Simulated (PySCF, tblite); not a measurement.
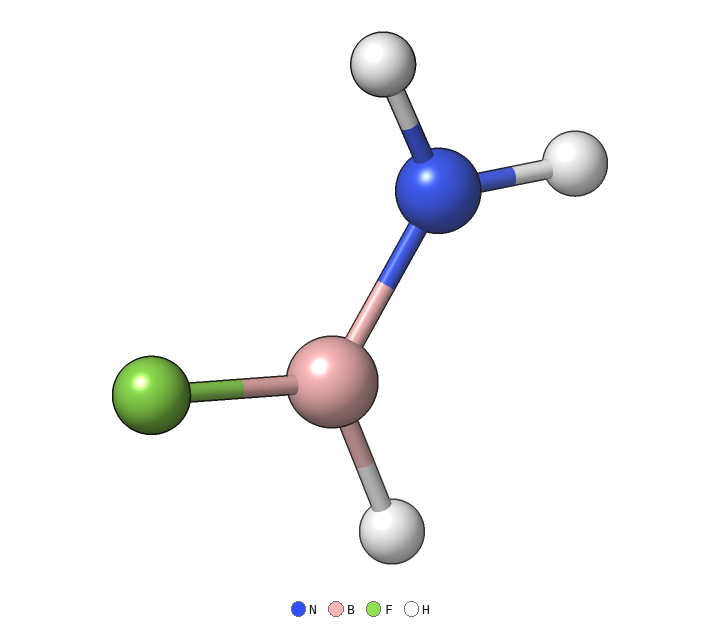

A ball-and-stick model of a molecule. Every bond is drawn as one stick, whatever its order.

The geometry was computed by an optimisation with GFN2-xTB. A GFN2-xTB frequency run at this geometry shows a minimum.

> Count the atoms of each element.

BFH3N, 6 atoms: 1 boron, 1 fluorine, 3 hydrogen and 1 nitrogen.

> How many bonds of each kind are drawn?

2 N–H, 1 B–N, 1 B–F, 1 B–H.

> What is the point group of this geometry?

Cs.

More results for the same structure follow; atom numbers are the same in all pictures, views and colours differ.

## Geometry

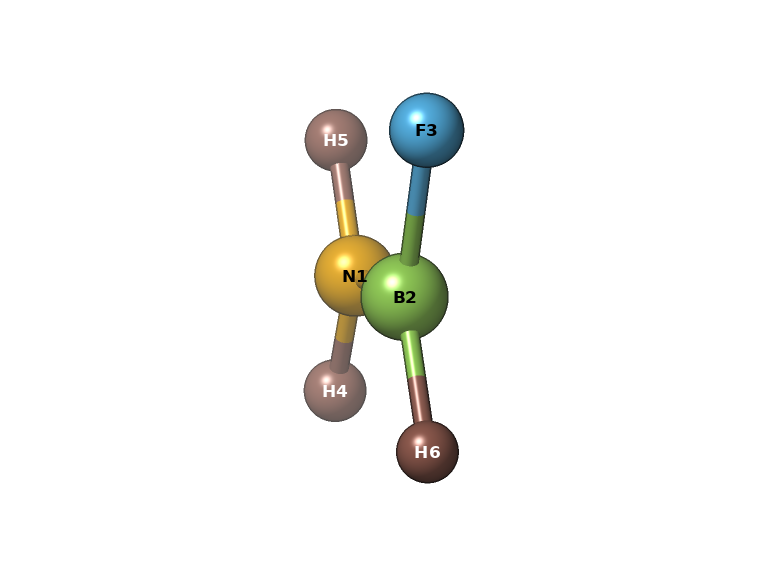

N1 lies behind B2. The molecule seen a little off the B2–N1 bond, B2 in front. Depth is shown by fading: the farther an atom, the more it takes the colour of the background. A GFN2-xTB frequency run at this geometry shows a minimum.

> What is the torsion angle F3–B2–N1–H4? The sign is positive where the front bond must turn clockwise to cover the back bond.

180°, antiperiplanar (anti).

## Core levels

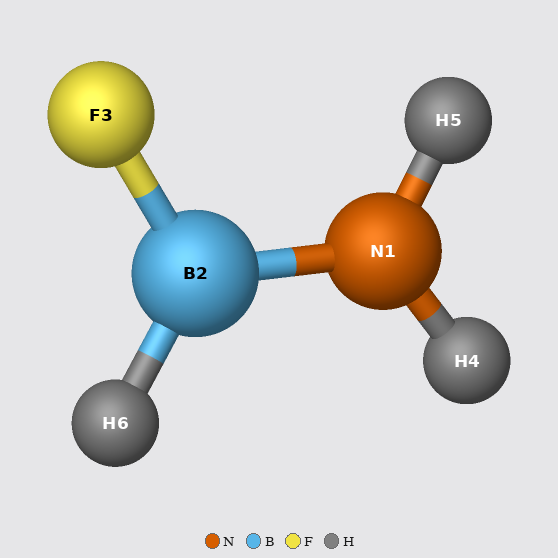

A GFN2-xTB frequency run at this geometry shows a minimum. Level of theory: delta-SCF UKS SCAN, pcX-2 on the ionised atom, pcseg-1 elsewhere, spin-free X2C (PySCF 2.14.0).

Give the core-electron binding energies (to vacuum) of N1 1s, B2 1s, F3 1s.

| atom | level | binding energy (eV) |
| --- | --- | --- |
| N1 | 1s | 405.7 |
| B2 | 1s | 197.6 |
| F3 | 1s | 692.7 |

## Electronic properties

A GFN2-xTB frequency run at this geometry shows a minimum. Properties computed with CAM-B3LYP/def2-SVPD, gas phase (PySCF 2.14.0). Excitations: vertical, linear response.

> Estimate the HOMO–LUMO gap.

11.20 eV.

> What is the mean static polarisability?

24.5 bohr³.

> What is the HOMO energy (Kohn–Sham orbital)?

−10.14 eV.

> Estimate the lowest vertical singlet excitation.

7.69 eV.

## NMR shielding

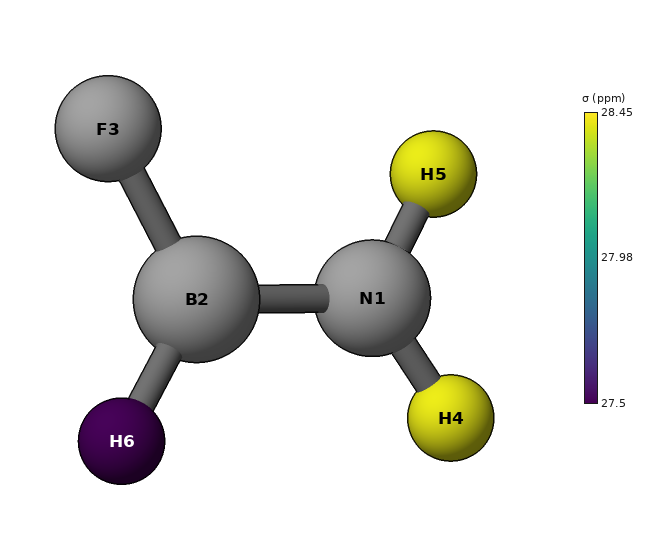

Atoms are coloured by their isotropic NMR shieldings (H only, the others grey). A GFN2-xTB frequency run at this geometry shows a minimum. Level of theory: GIAO PBE0/pcSseg-1 NMR shielding, non-relativistic, gas phase (PySCF 2.14.0).

List the isotropic NMR shieldings of the H atoms.

```tsv
atom	σ (ppm)
H4	28.41
H5	28.41
H6	27.51
```

The geometry is semi-empirical. Around B such bond lengths and angles can be off by a tenth of an ångström or more and by several degrees, and values that hang on the shape move with them.

Time and hardware (inputs of 6 atoms): wall time on one thread of Arm Neoverse V2. For example: PBE0/pcSseg-1 NMR shielding in PySCF, 3 s; TDDFT CAM-B3LYP/def2-SVPD in PySCF, 3.6 s. The times give a sense of scale, and aren't a controlled comparison. The hosts were shared with other jobs, which can slow a run.
